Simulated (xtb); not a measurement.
## Run report: C2H5GaO, geometry relaxation (part 5 of 5)

The same run, continued: C2H5GaO, SMILES C[C](=O)[GaH2]; GFN1-xTB (xtb 6.7.1). The geometry comes from this level: GFN2-xTB.

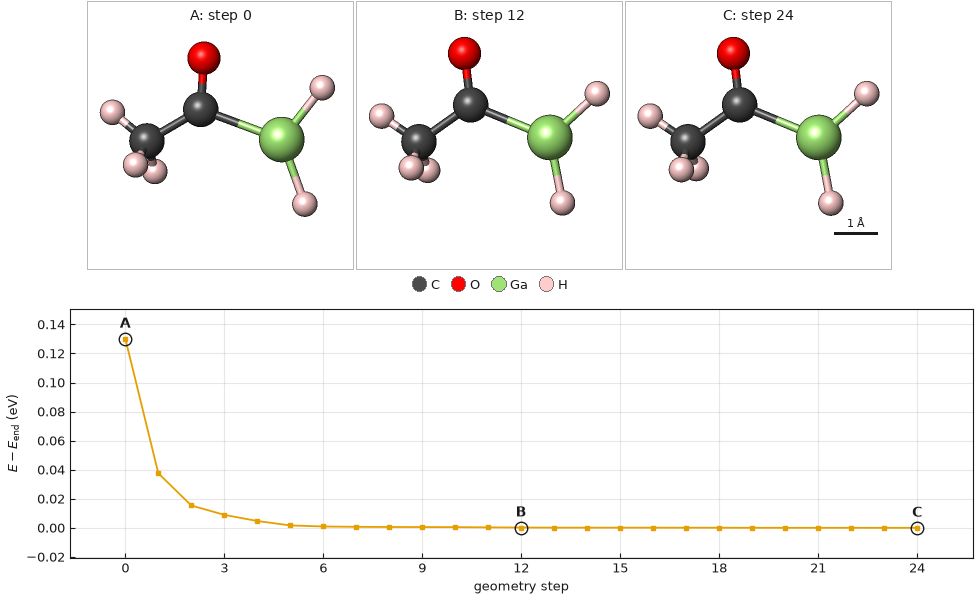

**Figure 1.** Frames of the relaxation (ball-and-stick view, seen at a tilt) above the curves, on which the letters mark them (steps are counted from 0).

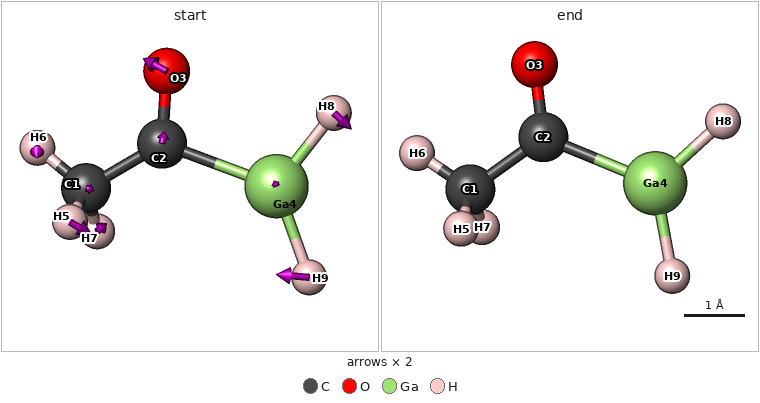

**Figure 2.** Before (left) and after (right) the relaxation, at one scale (ball-and-stick view, seen at a tilt). The pink arrows give the displacements, magnified 2 times. After 24 geometry steps the energy has fallen by 0.130 eV. The atom that moves furthest after the best rigid fit is H9 (0.29 Å). Largest moves by element: H 0.29 Å, O 0.25 Å, C 0.11 Å, Ga 0.05 Å. Among the contacts that change: Ga4–H9 1.618 → 1.572 Å, C1–C2 1.498 → 1.520 Å, Ga4–H8 1.579 → 1.558 Å, C2–Ga4 2.065 → 2.051 Å. Among the angles that change: O3–C2–Ga4 106.0° → 119.0°, C2–Ga4–H8 108.9° → 116.3°, C1–C2–Ga4 130.1° → 123.0°. (Atoms are counted from 1 in the order of the input.)

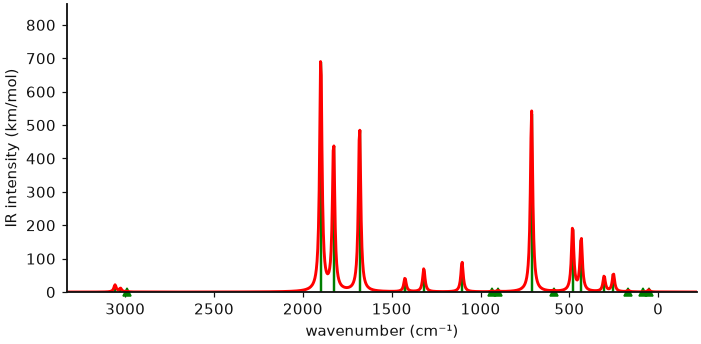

**Figure 3.** Harmonic infrared spectrum, unscaled: sticks (degenerate modes added up, dark ones marked on the axis) with a Lorentzian envelope of 16 cm⁻¹ full width, scaled to the tallest stick. 21 modes from 53 to 3057 cm⁻¹, none imaginary. The strongest line is at 1899 cm⁻¹ (690 km/mol).

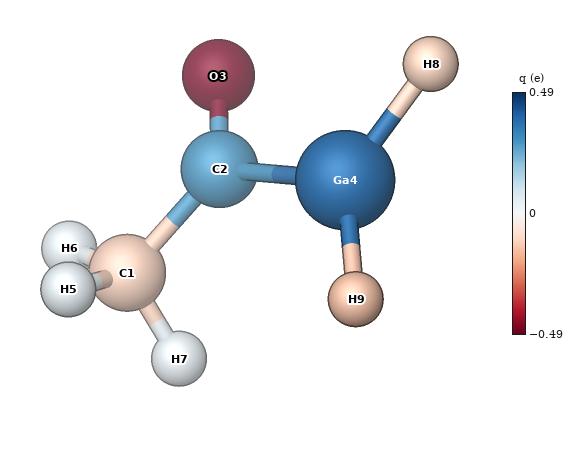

**Figure 4.** Mulliken charges, as the colour of each atom (ball-and-stick view, seen at a tilt; atoms are numbered from 1 in the order of the input). By element: C −0.12 to +0.29, O −0.46, Ga +0.37 and H −0.13 to +0.06 e.

The run was set up as follows.

Input file (geom.xyz):
```
9
start
C      0.23242000     1.25713000    -0.70662000
C      0.37259000    -0.19419000    -0.36115000
O      1.09691000    -0.96504000    -0.95634000
Ga    -0.55624000    -1.30648000     1.10988000
H      0.64396000     1.83973000     0.11977000
H      0.75272000     1.50637000    -1.63101000
H     -0.82824000     1.50175000    -0.78328000
H     -0.01109000    -2.78676000     1.05142000
H     -1.70302000    -0.85252000     2.15734000
```

File .CHRG:
```
0
```

File .UHF:
```
0
```

Launch command:
```bash
xtb geom.xyz --gfn 1 --ohess vtight --parallel 1 > xtb.out 2> xtb.err
```

Results in brief:

```json
{"quantity": "outcome", "value": "converged"}
{"quantity": "electrons treated", "value": "22"}
{"quantity": "total energy", "value": "−12.908562 hartree"}
{"quantity": "dispersion energy", "value": "−0.002302 hartree"}
{"quantity": "basis functions", "value": "32"}
{"quantity": "HOMO", "value": "−10.85 eV"}
{"quantity": "LUMO", "value": "−7.98 eV"}
{"quantity": "zero-point energy", "value": "0.056194 hartree"}
{"quantity": "dipole moment", "value": "3.58 D"}
{"quantity": "wavenumbers, lowest and highest", "value": "53 and 3057 cm⁻¹"}
{"quantity": "hardware", "value": "1 thread of Intel Xeon (Sapphire Rapids), 16 GiB of memory available, shared host"}
{"quantity": "peak memory", "value": "0.07 GiB"}
```

Cost: the xtb run behind this (9 atoms in its input) took 0.43 s of wall time on one thread of Intel Xeon Platinum 8488C (Sapphire Rapids). The machine was shared with other jobs.
